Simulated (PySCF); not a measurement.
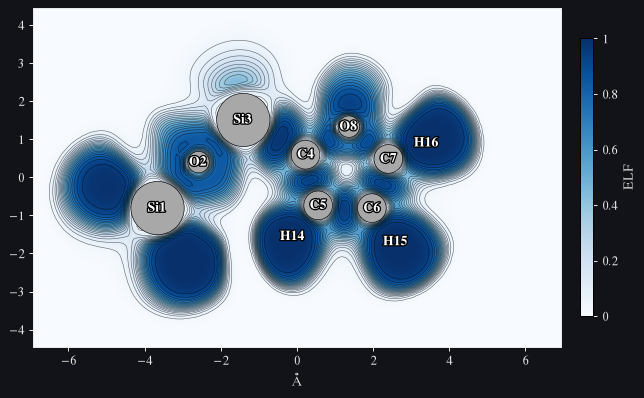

Figure. C4H8O2Si2. ELF on the plane of atoms Si3, C4 and C5. Grey discs cover the atomic cores.

Geometry: GFN2-xTB.

Computed with PySCF, CAM-B3LYP/def2-SVPD, SCF density, gas phase.

The calculation's input:

```
{"job": {"kind": "uv", "xc": "CAM-B3LYP", "basis": "def2-SVPD", "nstates": 8, "ntriplets": 3}, "charge": 0, "multiplicity": 1}
Si     3.065574     0.326192    -0.382650
O      1.891422    -0.550092     0.302444
Si     0.623953    -1.337326     0.924059
C     -0.910520    -0.343211     0.521260
C     -1.113809     0.846380    -0.128468
C     -2.504776     1.089241    -0.115328
C     -3.055806     0.031656     0.541866
O     -2.108382    -0.833264     0.928149
H      2.609177     1.714772    -0.427915
H      4.241953     0.168677     0.469258
H      3.270959    -0.220296    -1.722509
H      0.585416    -2.653232     0.284651
H      0.843833    -1.413406     2.369174
H     -0.352694     1.463823    -0.560485
H     -3.022033     1.928184    -0.534591
H     -4.071866    -0.209154     0.787159
```

Launched as:

```sh
OMP_NUM_THREADS=1 python probes_run.py task.json out
```

### Read the bonding off the picture.

- The section cuts through Si, O, C and H sites.
- C–O (1.34 Å): the ELF peaks at about 0.90 between the atoms, as expected for a shared but strongly polarised pair.
- C–C (1.36 Å): the ELF peaks at about 0.95 between the atoms (a covalent bond).
- Si–O (1.62 Å): the ELF peaks at about 0.85 between the atoms: a polar covalent bond.
- C–Si (1.87 Å): the ELF peaks at about 1 between the atoms: a covalent bond.
- C–H (1.07 Å): the ELF climbs to about 1 towards the hydrogen, as it does in any bond to H; a covalent bond by its length.
- The ELF also peaks beside O8, away from the bonds: lone-pair regions.

Timing: the TDDFT CAM-B3LYP/def2-SVPD run behind this (16 atoms in its input) took 81 s on one thread of Arm Neoverse V1, with a peak memory of 1 GiB. The host was shared with other jobs, which can slow a run.
